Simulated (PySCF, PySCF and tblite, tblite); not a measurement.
# C4H9NO2: a path driven as rotation about a bond, and NMR exchange, part 2 of 2

PySCF and tblite. Atoms count from 0.

## Step 10: Single-point energy: PBE0/pcSseg-1

What the job is given:

```
{"job": {"kind": "sp", "xc": "PBE0", "basis": "pcSseg-1", "pop": false}, "charge": 0, "multiplicity": 1}
C      0.871916     2.473490     0.679694
O      0.465187     1.205043     1.139362
N      0.261005     0.313643     0.029337
C      1.000694    -0.910692     0.241879
C     -1.178376     0.164062    -0.084260
C     -1.863507    -0.574161     1.032582
O     -1.740135     0.660867    -1.015530
H      0.983859     3.078285     1.577836
H      0.116473     2.914478     0.023940
H      1.824232     2.413061     0.146266
H      0.778039    -1.576477    -0.589762
H      2.061626    -0.664916     0.227465
H      0.764850    -1.406199     1.189927
H     -1.432921    -0.278949     1.987061
H     -1.713774    -1.644330     0.897235
H     -2.928570    -0.361979     1.013012
```

Standard output:

```text
coarse grid: 13160 points
cycle   1  E = -362.2953430866  dE =  8.987e-01  |g| = 8.991e-01  |ddm| = 3.389e+00
cycle   2  E = -361.8601889429  dE =  4.352e-01  |g| = 1.778e+00  |ddm| = 1.965e+00
cycle   3  E = -362.4453951257  dE = -5.852e-01  |g| = 1.799e-01  |ddm| = 1.477e+00
cycle   4  E = -362.4511142819  dE = -5.719e-03  |g| = 9.146e-02  |ddm| = 1.971e-01
cycle   5  E = -362.4525168972  dE = -1.403e-03  |g| = 2.995e-02  |ddm| = 7.102e-02
cycle   6  E = -362.4526807438  dE = -1.638e-04  |g| = 7.045e-03  |ddm| = 2.185e-02
cycle   7  E = -362.4526893942  dE = -8.650e-06  |g| = 1.870e-03  |ddm| = 5.242e-03
final grid: 126592 points
cycle   8  E = -362.5144778672  dE = -1.746e-05  |g| = 1.524e-02  |ddm| = 2.636e-02
cycle   9  E = -362.5143762260  dE =  1.016e-04  |g| = 2.808e-02  |ddm| = 2.667e-02
cycle  10  E = -362.5145204951  dE = -1.443e-04  |g| = 2.807e-03  |ddm| = 1.842e-02
cycle  11  E = -362.5145220411  dE = -1.546e-06  |g| = 4.322e-04  |ddm| = 1.789e-03
cycle  12  E = -362.5145220681  dE = -2.706e-08  |g| = 1.929e-04  |ddm| = 3.969e-04
cycle  13  E = -362.5145220751  dE = -6.975e-09  |g| = 3.245e-05  |ddm| = 1.525e-04
cycle  14  E = -362.5145220753  dE = -2.115e-10  |g| = 1.083e-05  |ddm| = 3.923e-05
converged SCF energy = -362.5145220753
```

Run time: 4.2 s. Hardware: 1 thread of AMD EPYC 9R45, shared host; peak memory 0.6 GiB.

Key values: HOMO -6.90 eV, LUMO -0.66 eV; dipole 2.47 D.

## Step 11: The path in numbers

What the job is given:

```
{"job": {"smiles": "CON(C)C(C)=O", "charge": 0, "mult": 1, "motion": "rotation", "what": "amide", "atoms": [4, 2], "drives": [{"terms": [["t", [5, 4, 2, 1], 0.25], ["t", [5, 4, 2, 3], 0.25], ["t", [6, 4, 2, 1], 0.25], ["t", [6, 4, 2, 3], 0.25]], "by": 180, "n": 12}], "flip": [4, 2], "study": "path", "level": {"kind": "nmr", "xc": "PBE0", "basis": "pcSseg-1"}, "fields": [100, 360, 700], "first": 1, "seed": 303, "kind": "path"}, "charge": 0, "multiplicity": 1}
C      1.592751    -1.148127    -0.157124
O      0.480726    -0.629831    -0.867421
N     -0.056405     0.516365    -0.280136
C      0.562764     1.766351    -0.645000
C     -1.195749     0.449397     0.457402
C     -1.761891    -0.937220     0.641927
O     -1.689612     1.452068     0.928703
H      1.852156    -2.068925    -0.674234
H      1.338127    -1.366279     0.883289
H      2.442762    -0.460783    -0.186927
H     -0.072568     2.560309    -0.259309
H      1.558986     1.853125    -0.205389
H      0.635873     1.840664    -1.731012
H     -1.157557    -1.493796     1.355829
H     -1.766020    -1.473735    -0.302991
H     -2.771942    -0.850639     1.030980
```

Standard output:

```text
stationary points (kcal/mol above the start)
  n  kind          group   xTB      DFT    lowest mode
  0  minimum      C1       0.00     0.00      62.0
  1  saddle       C1      16.75    16.82     -96.2
  2  saddle       C1      16.88    16.35     -89.4
  3  minimum      C1       2.61     4.64      68.1

GFN2-xTB energies: T/K, barrier G, reaction G (kcal/mol), k forward, k back (1/s)
 150.00    16.35     2.84   6.07e-12   8.43e-08
 200.00    16.44     2.88   6.02e-06    0.00847
 250.00    16.55     2.92     0.0246       8.78
 298.15    16.67     2.96       5.39        793
 350.00    16.80     3.00        345   2.57e+04
 400.00    16.94     3.04   6.93e+03   3.16e+05
 500.00    17.23     3.11   4.72e+05   1.08e+07

PBE0/pcSseg-1 + D3(BJ) energies: T/K, barrier G, reaction G (kcal/mol), k forward, k back (1/s)
 150.00    16.20     4.88   1.14e-11   0.000147
 200.00    16.34     4.92   9.56e-06       2.26
 250.00    16.48     4.96     0.0355        763
 298.15    16.63     4.99       7.31   3.35e+04
 350.00    16.80     5.03        447   6.23e+05
 400.00    16.96     5.07    8.7e+03   5.14e+06
 500.00    17.31     5.15   5.67e+05   1.01e+08
```

Barriers by level (kcal/mol; entropies in cal/(mol K)). Zero-point and thermal terms come from xTB in every row. ΔG‡ leaves symmetry out; the rate counts one path and all 2 saddles; effective ΔG‡, where given, is the barrier that would give that rate by Eyring's equation alone:

| level | ΔE‡ | with zero-point | ΔH‡ | ΔS‡ | ΔG‡ (298 K) | ΔE of reaction | k at 298 K (1/s) | effective ΔG‡ |
| --- | --- | --- | --- | --- | --- | --- | --- | --- |
| GFN2-xTB | 16.75 | 16.18 | 15.74 | -3.1 | 16.67 | 2.61 | 5.4 | 16.46 |
| PBE0/pcSseg-1 + D3(BJ) | 16.35 | 15.95 | 15.39 | -4.2 | 16.63 | 4.64 | 7.3 | 16.27 |

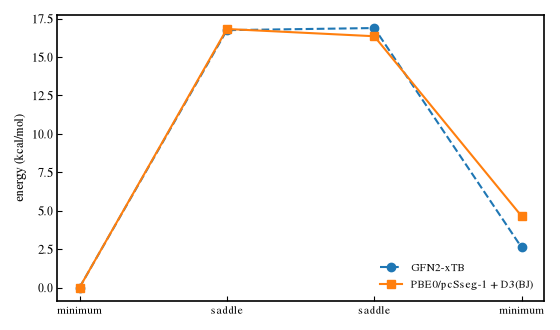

The xTB stationary points, at both levels.

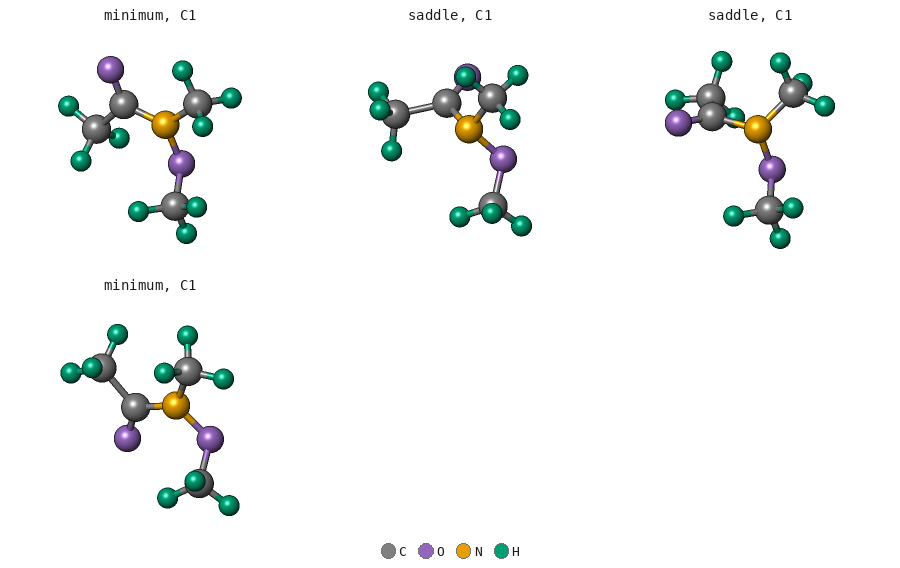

The stationary points in order.

Sites that the driver pairs across this motion, and where their lines would merge (no couplings; faster rotations or exchange between molecules can average them sooner):

| nucleus | sites: shielding (ppm) | proton frequency (MHz) | spread (Hz) | coalescence (K) | lines at 298 K |
| --- | --- | --- | --- | --- | --- |
| 17O | O1: 197.5; O1 (end): 173.8 | 700 | 2246 | not given | – |
| 13C | C3: 158.2; C3 (end): 147.4 | 700 | 1902 | not given | – |
| 17O | O6: -75.6; O6 (end): -92.4 | 700 | 1593 | not given | – |
| 15N | N2: 54.6; N2 (end): 70.7 | 700 | 1144 | not given | – |
| 13C | C5: 166.1; C5 (end): 162.5 | 700 | 638 | not given | – |
| 13C | C4: 17.3; C4 (end): 20.3 | 700 | 528 | not given | – |
| 1H | H7, H8, H9: 28.03; H7, H8, H9 (end): 27.84 | 700 | 129 | not given | – |
| 1H | H13, H14, H15: 29.66; H13, H14, H15 (end): 29.84 | 700 | 128 | not given | – |

A dash: the driver gave no coalescence for this row (it judged the minor form too scarce).

Rows that set an atom against itself at the end compare its shielding in the two forms.

Lines of quadrupolar nuclei are broad, so their coalescence could hardly be seen.

## Step 12: Outcome

What follows sums up all 2 parts.

```
                        quantity                               value
barrier (PBE0/pcSseg-1 + D3(BJ))  ΔE‡ 16.4, ΔG‡(298 K) 16.6 kcal/mol
              barrier (GFN2-xTB)                   ΔE‡ 16.8 kcal/mol
                   rate at 298 K                             7.3 s⁻¹
                 end of the path         4.6 kcal/mol from the start
```

In words: DFT puts the top 16.4 kcal/mol above the start (xTB: 16.8); the rate from the DFT barrier is 7.3 s⁻¹ at 298 K. An error of 1.4 kcal/mol changes that rate tenfold.
